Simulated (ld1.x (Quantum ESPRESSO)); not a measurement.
**Nitrogen: generating and testing a PAW potential**

Task: generate the file, and judge it by its errors in other configurations, its logarithmic derivatives, its ghosts and its cutoff.

Method: ld1.x (Quantum ESPRESSO) 7.5, PW91, non-relativistic.

## Step 1: Settings

The settings as typed:

* element: nitrogen (N, Z = 7)
* type: PAW
* frozen core: [He]
* valence charge: 5
* reference configuration: 2s2 2p3
* partial waves: 2s (bound): rcut 0.75, rcutus 0.85 bohr; 2s channel at -0.35 Ry: rcut 0.75, rcutus 0.85 bohr; 2p (bound): rcut 1.05, rcutus 1.35 bohr; 2p channel at 2.7 Ry: rcut 1.05, rcutus 1.35 bohr; 3d channel at 0.15 Ry: rcut 1.25, rcutus 1.35 bohr; 3d channel at 1.15 Ry: rcut 1.25, rcutus 1.35 bohr
* local potential: all-electron potential smoothed inside 1.00 bohr (lloc = -1)
* core correction: a·sin(br)/r model core, default radius (core density twice the valence density)
* augmentation charge: BESSEL, radius 0.70 bohr

## Step 2: Generating the potential

N.in

```
 &input
   title='N', zed=7., rel=0, dft='PW91', iswitch=3,
   config='[He] 2s2 2p3 3d-2',
   nld=3, rlderiv=1.50, eminld=-3.0, emaxld=5.0, deld=0.02
 /
 &inputp
   pseudotype=3, lpaw=.true., tm=.true., lloc=-1, rcloc=1.00,
   nlcc=.true.,
   which_augfun='BESSEL', rmatch_augfun=0.70,
   file_pseudopw='N.UPF', file_wfcaegen='ae.wfc', file_wfcncgen='nc.wfc', file_beta='beta', file_chi='chi', file_wfcusgen='us.wfc'
 /
6
2S  1  0   2.00   0.00  0.75  0.85  0.0
2S  1  0   0.00  -0.35  0.75  0.85  0.0
2P  2  1   3.00   0.00  1.05  1.35  0.0
2P  2  1   0.00   2.70  1.05  1.35  0.0
3D  3  2  -2.00   0.15  1.25  1.35  0.0
3D  3  2  -2.00   1.15  1.25  1.35  0.0
 &test
   configts(1)='2s2 2p3'
 /
```

On the command line:

```console
$ ld1.x < N.in > N.out
```

Output in N.out (without the banner and most projector matrices):

```text
     Program LD1 v.7.5
     --------------------------- All-electron run ----------------------------

     N

     atomic number is  7.00
     dft =PW91   lsd =0 sic =0 latt =0  beta=0.20 tr2=1.0E-14
     Exchange-correlation= PW91
                           (   1   4   2   2   0   0   0)
     mesh =1085 r(mesh) =  99.89202 a.u. xmin = -7.00 dx = 0.01250
     1 Ry =  13.60569312 eV

     n l     nl                  e(Ry)          e(Ha)          e(eV)
     1 0     1S 1( 2.00)       -28.2849       -14.1425      -384.8362
     2 0     2S 1( 2.00)        -1.3673        -0.6837       -18.6032
     2 1     2P 1( 3.00)        -0.5266        -0.2633        -7.1642

     final scf error:  4.9E-15 reached in  39 iterations

     Etot =    -108.926296 Ry,     -54.463148 Ha,   -1482.017759 eV

     Ekin =     108.579181 Ry,      54.289591 Ha,    1477.295018 eV
     Encl =    -256.068220 Ry,    -128.034110 Ha,   -3483.985626 eV
     Eh   =      51.776474 Ry,      25.888237 Ha,     704.454820 eV
     Exc  =     -13.213731 Ry,      -6.606866 Ha,    -179.781971 eV

     normalization and overlap integrals

     s(1S/1S) =  1.000000  <r> =   0.2299  <r2> =    0.0715  r(max) =   0.1483
     s(2S/2S) =  1.000000  <r> =   1.3202  <r2> =    2.1172  r(max) =   1.0167
     s(2P/2P) =  1.000000  <r> =   1.4826  <r2> =    2.9175  r(max) =   0.9671

     ------------------------ End of All-electron run ------------------------

     --------------------- Generating PAW atomic setup --------------------

      Generating local potential from pseudized AE potential:
      Matching radius rcloc =   1.0000

      Local pseudo, rcloc= 1.004 Estimated cut-off energy=    23.92 Ry

      Computing core charge for nlcc:

       r > 0.41 : true rho core
       r < 0.41 : rho core = a sin(br)/r    a=   7.80  b=   6.25

      Integrated core pseudo-charge :   0.74
      Wfc-us  2S rcutus= 0.843  Estimated cut-off energy=    59.86 Ry
      Wfc-us  2S rcutus= 0.843  Estimated cut-off energy=    61.29 Ry
      Wfc-us  2P rcutus= 1.355  Estimated cut-off energy=    41.85 Ry
      Wfc-us  2P rcutus= 1.355  Estimated cut-off energy=    69.85 Ry
      Wfc-us  3D rcutus= 1.355  Estimated cut-off energy=    55.40 Ry
      Wfc-us  3D rcutus= 1.355  Estimated cut-off energy=    56.30 Ry

     Required augmentation: BESSEL   radius:    0.700000
     Suggested rho cutoff for augmentation: 198.31 Ry

     Estimated PAW energy =  -27.676395 Ryd

     The PAW screened D coefficients
     1.08385     1.21434     0.00000     0.00000     0.00000     0.00000
     1.21434     1.36012     0.00000     0.00000     0.00000     0.00000
     0.00000     0.00000    -0.40326    -0.28020     0.00000     0.00000
     0.00000     0.00000    -0.28020    -0.25363     0.00000     0.00000
     0.00000     0.00000     0.00000     0.00000    -0.01150    -0.01385
     0.00000     0.00000     0.00000     0.00000    -0.01385    -0.01574

     The PAW descreened D coefficients (US)
     1.02031     1.12979     0.00000     0.00000     0.00000     0.00000
     1.12979     1.25067     0.00000     0.00000     0.00000     0.00000
     0.00000     0.00000     0.63945     0.60308     0.00000     0.00000
     0.00000     0.00000     0.60308     0.50421     0.00000     0.00000
     0.00000     0.00000     0.00000     0.00000    -0.04707    -0.04640
     0.00000     0.00000     0.00000     0.00000    -0.04640    -0.04478

     ------------------- End of pseudopotential generation -------------------

     [... the all-electron block is printed once more ...]


     Computing logarithmic derivative in   1.50736
     Computing logarithmic derivative in   1.50736
     Computing the partial wave expansion
     R is outside the sphere for l=    0 j= 0.00
     R is outside the sphere for l=    0 j= 0.00
     R is outside the sphere for l=    1 j= 0.00
     R is outside the sphere for l=    1 j= 0.00
     R is outside the sphere for l=    2 j= 0.00
     R is outside the sphere for l=    2 j= 0.00

     ---------------------- Testing the pseudopotential ----------------------

     N

     atomic number is  7.00   valence charge is  5.00
     dft = SLA  PW   GGX  GGC   lsd =0 sic =0 latt =0  beta=0.20 tr2=1.0E-14
     mesh =1085 r(mesh) =  99.89202 xmin = -7.00 dx = 0.01250

     n l     nl             e AE (Ry)        e PS (Ry)    De AE-PS (Ry)
     1 0     2S   1( 2.00)       -1.36731       -1.36731        0.00000
     2 1     2P   1( 3.00)       -0.52656       -0.52655       -0.00000

     eps = 1.7E-15  iter =  3

     Etot =    -108.926296 Ry,     -54.463148 Ha,   -1482.017759 eV
     Etotps =   -27.676391 Ry,     -13.838195 Ha,    -376.556478 eV

     Ekin =      20.495819 Ry,      10.247909 Ha,     278.859822 eV
     Encl =     -51.307523 Ry,     -25.653761 Ha,    -698.074411 eV
     Ehrt =      16.349043 Ry,       8.174521 Ha,     222.440061 eV
     Ecxc =     -13.213730 Ry,      -6.606865 Ha,    -179.781950 eV
     (Ecc =      -1.459251 Ry,      -0.729626 Ha,     -19.854126 eV)

     ---------------------- End of pseudopotential test ----------------------
```

It took 1.4 s on 1 thread, shared host. (Generation and the later configuration tests together.)

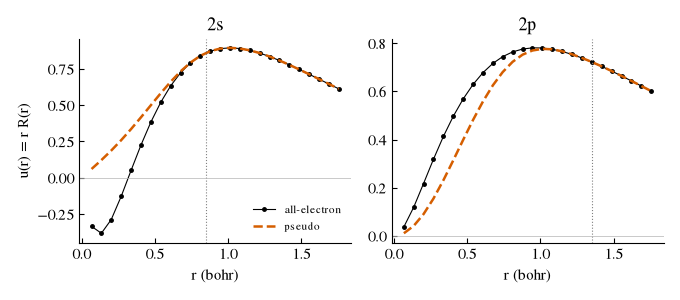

All-electron and pseudo partial waves (2s, 2p), with the matching radii dotted. The curves join 26 sampled radii.

## Step 3: Transferability test

N.test.in

```
 &input
   title='N', zed=7., rel=0, dft='PW91', iswitch=2,
   config='[He] 2s2 2p3 3d-2'
 /
 &test
   file_pseudo='N.UPF', nconf=8,
   configts(1)='2s2 2p3',
   configts(2)='2s2 2p2',
   configts(3)='2s2 2p1',
   configts(4)='2s2 2p0',
   configts(5)='2s0 2p5',
   configts(6)='2s1 2p4',
   configts(7)='2s1 2p3',
   configts(8)='2s2 2p3.3'
 /
```

On the command line:

```console
$ ld1.x < N.test.in > N.test.out
```

N.test.out, the pseudopotential blocks:

```text
     ---------------------- Testing the pseudopotential ----------------------

     N

     atomic number is  7.00   valence charge is  5.00
     dft =SLA  PW   GGX  GGC   lsd =0 sic =0 latt =0  beta=0.20 tr2=1.0E-14
     mesh =1085 r(mesh) =  99.89202 xmin = -7.00 dx = 0.01250

     n l     nl             e AE (Ry)        e PS (Ry)    De AE-PS (Ry)
     1 0     2S   1( 2.00)       -1.36731       -1.36731        0.00000
     2 1     2P   1( 3.00)       -0.52656       -0.52655       -0.00000

     eps = 1.7E-15  iter =  3

     Etot =    -108.926296 Ry,     -54.463148 Ha,   -1482.017759 eV
     Etotps =   -27.676391 Ry,     -13.838195 Ha,    -376.556478 eV

     Ekin =      20.495819 Ry,      10.247909 Ha,     278.859822 eV
     Encl =     -51.307523 Ry,     -25.653761 Ha,    -698.074411 eV
     Ehrt =      16.349043 Ry,       8.174521 Ha,     222.440061 eV
     Ecxc =     -13.213730 Ry,      -6.606865 Ha,    -179.781950 eV
     (Ecc =      -1.459251 Ry,      -0.729626 Ha,     -19.854126 eV)

     ---------------------- End of pseudopotential test ----------------------

     ---------------------- Testing the pseudopotential ----------------------

     N

     [...]
     n l     nl             e AE (Ry)        e PS (Ry)    De AE-PS (Ry)
     1 0     2S   1( 2.00)       -2.38837       -2.38841        0.00004
     2 1     2P   1( 2.00)       -1.52768       -1.52772        0.00004

     eps = 1.3E-16  iter =  9

     Etot =    -107.920984 Ry,     -53.960492 Ha,   -1468.339785 eV
     Etotps =   -26.671068 Ry,     -13.335534 Ha,    -362.878363 eV
     dEtot_ae =       1.005312 Ry
     dEtot_ps =       1.005323 Ry,   Delta E=      -0.000010 Ry

     [...]
     ---------------------- End of pseudopotential test ----------------------

     ---------------------- Testing the pseudopotential ----------------------

     N

     [...]
     n l     nl             e AE (Ry)        e PS (Ry)    De AE-PS (Ry)
     1 0     2S   1( 2.00)       -3.61623       -3.61656        0.00034
     2 1     2P   1( 1.00)       -2.76521       -2.76553        0.00032

     eps = 1.7E-16  iter =  9

     Etot =    -105.792513 Ry,     -52.896257 Ha,   -1439.380473 eV
     Etotps =   -24.542452 Ry,     -12.271226 Ha,    -333.917070 eV
     dEtot_ae =       3.133783 Ry
     dEtot_ps =       3.133939 Ry,   Delta E=      -0.000156 Ry

     [...]
     ---------------------- End of pseudopotential test ----------------------

     ---------------------- Testing the pseudopotential ----------------------

     N

     [...]
     n l     nl             e AE (Ry)        e PS (Ry)    De AE-PS (Ry)
     1 0     2S   1( 2.00)       -5.00983       -5.01106        0.00123
     2 1     2P   1( 0.00)       -4.20230       -4.20340        0.00111

     eps = 5.1E-15  iter =  9

     Etot =    -102.324013 Ry,     -51.162007 Ha,   -1392.189126 eV
     Etotps =   -21.073279 Ry,     -10.536639 Ha,    -286.716561 eV
     dEtot_ae =       6.602283 Ry
     dEtot_ps =       6.603112 Ry,   Delta E=      -0.000829 Ry

     [...]
     ---------------------- End of pseudopotential test ----------------------

     ---------------------- Testing the pseudopotential ----------------------

     N

     [...]
     n l     nl             e AE (Ry)        e PS (Ry)    De AE-PS (Ry)
     1 0     2S   1( 0.00)       -1.42915       -1.42933        0.00018
     2 1     2P   1( 5.00)       -0.58458       -0.58457       -0.00001

     eps = 7.8E-15  iter = 13

     Etot =    -107.240822 Ry,     -53.620411 Ha,   -1459.085721 eV
     Etotps =   -25.990789 Ry,     -12.995395 Ha,    -353.622706 eV
     dEtot_ae =       1.685474 Ry
     dEtot_ps =       1.685601 Ry,   Delta E=      -0.000127 Ry

     [...]
     ---------------------- End of pseudopotential test ----------------------

     ---------------------- Testing the pseudopotential ----------------------

     N

     [...]
     n l     nl             e AE (Ry)        e PS (Ry)    De AE-PS (Ry)
     1 0     2S   1( 1.00)       -1.39953       -1.39956        0.00003
     2 1     2P   1( 4.00)       -0.55677       -0.55676       -0.00001

     eps = 7.6E-15  iter = 13

     Etot =    -108.084508 Ry,     -54.042254 Ha,   -1470.564652 eV
     Etotps =   -26.834586 Ry,     -13.417293 Ha,    -365.103145 eV
     dEtot_ae =       0.841788 Ry
     dEtot_ps =       0.841804 Ry,   Delta E=      -0.000017 Ry

     [...]
     ---------------------- End of pseudopotential test ----------------------

     ---------------------- Testing the pseudopotential ----------------------

     N

     [...]
     n l     nl             e AE (Ry)        e PS (Ry)    De AE-PS (Ry)
     1 0     2S   1( 1.00)       -2.39603       -2.39612        0.00009
     2 1     2P   1( 3.00)       -1.53428       -1.53433        0.00004

     eps = 9.8E-16  iter =  9

     Etot =    -107.059754 Ry,     -53.529877 Ha,   -1456.622164 eV
     Etotps =   -25.809826 Ry,     -12.904913 Ha,    -351.160573 eV
     dEtot_ae =       1.866542 Ry
     dEtot_ps =       1.866565 Ry,   Delta E=      -0.000023 Ry

     [...]
     ---------------------- End of pseudopotential test ----------------------

     ---------------------- Testing the pseudopotential ----------------------

     N

     [...]
     n l     nl             e AE (Ry)        e PS (Ry)    De AE-PS (Ry)
     1 0     2S   1( 2.00)       -1.11261       -1.11261        0.00000
     2 1     2P   1( 3.30)       -0.28204       -0.28204       -0.00000

     eps = 4.9E-15  iter = 15

     Etot =    -109.046834 Ry,     -54.523417 Ha,   -1483.657765 eV
     Etotps =   -27.796928 Ry,     -13.898464 Ha,    -378.196476 eV
     dEtot_ae =      -0.120538 Ry
     dEtot_ps =      -0.120538 Ry,   Delta E=      -0.000001 Ry

     [...]
     ---------------------- End of pseudopotential test ----------------------
```

The tests as a table, with energies relative to 2s2 2p3.

| valence configuration | charge | ΔE all-electron (eV) | error AE − PS (meV) |
| --- | --- | --- | --- |
| 2s2 2p2 | +1 | 13.678 | -0.1 |
| 2s2 2p1 | +2 | 42.637 | -2.1 |
| 2s2 2p0 | +3 | 89.829 | -11 |
| 2s0 2p5 | 0 | 22.932 | -1.7 |
| 2s1 2p4 | 0 | 11.453 | -0.2 |
| 2s1 2p3 | +1 | 25.396 | -0.3 |
| 2s2 2p3.3 | -0.3 | -1.640 | 0.0 |

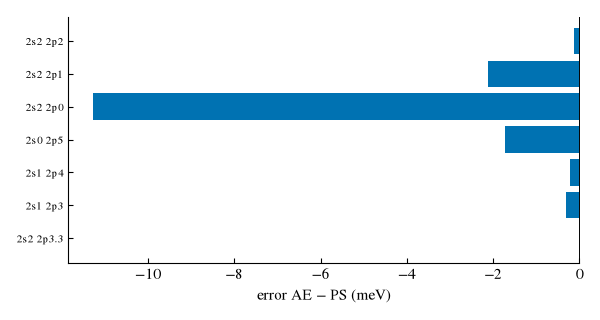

Error of the potential in each test configuration.

## Step 4: Logarithmic derivatives

Taken from the files of the generation run. The phase is arctan(r·u′/u) with u = r·R, unwrapped, with energies in Ry. A pole is an energy at which the radial function vanishes at the test radius. The pseudo phase is shifted by a multiple of π to meet the all-electron one at the reference energy. Levels narrower than the energy grid can be missing from the poles. Left out: d, where the overlap operator is not positive , so their phases aren't trusted. The last column is the largest difference on the grid between −1 and +1 Ry.

| channel | radius (bohr) | reference (Ry) | poles AE | poles PS | window around the reference with phases within 0.05 rad (Ry) | largest difference near zero (rad) |
| --- | --- | --- | --- | --- | --- | --- |
| s | 1.51 | -1.37 | 1.18 | 1.18 | the whole range | 0.000 |
| p | 1.51 | -0.53 | 1.54 | 1.54 | the whole range | 0.000 |

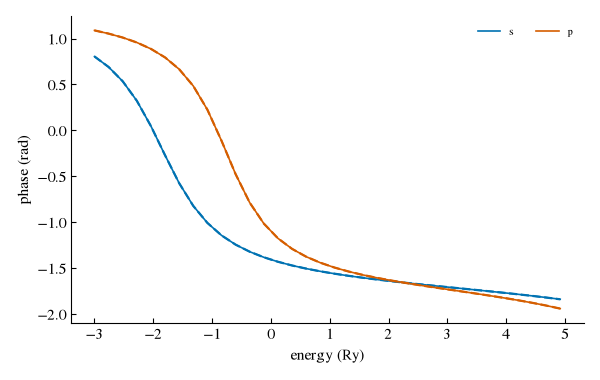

Phases by channel: all-electron solid, pseudo dashed.

## Step 5: Plane-wave convergence, by spherical Bessel functions

This step uses the generator's waves and projectors in a separate script. Basis: spherical Bessel functions vanishing at 20 bohr, q² up to the cutoff; potential fixed at the reference.

No cutoffs are read. The overlap operator is not positive in d (lowest eigenvalue -2.117), so the test is not defined there. The ghost test is not conclusive.

## Step 6: Results

```
                                                quantity                 value
                                                 cutoffs        not determined
                                            bound ghosts        not determined
                            largest test error (AE − PS)  -11 meV, for 2s2 2p0
largest phase difference near zero energy, channels read             0.000 rad
         lowest eigenvalue of the overlap (Bessel basis)            -2.117 (d)
```

The overlap operator is not positive definite in d, so a plane-wave run would break down once the basis is large enough. By total energies transferability is good: the largest error is 11 meV on 89.8 eV, for 2s2 2p0. No cutoffs are read. Ghosts could not be judged. Near zero energy the phases of the channels with partial waves that could be evaluated agree within 0.001 rad.
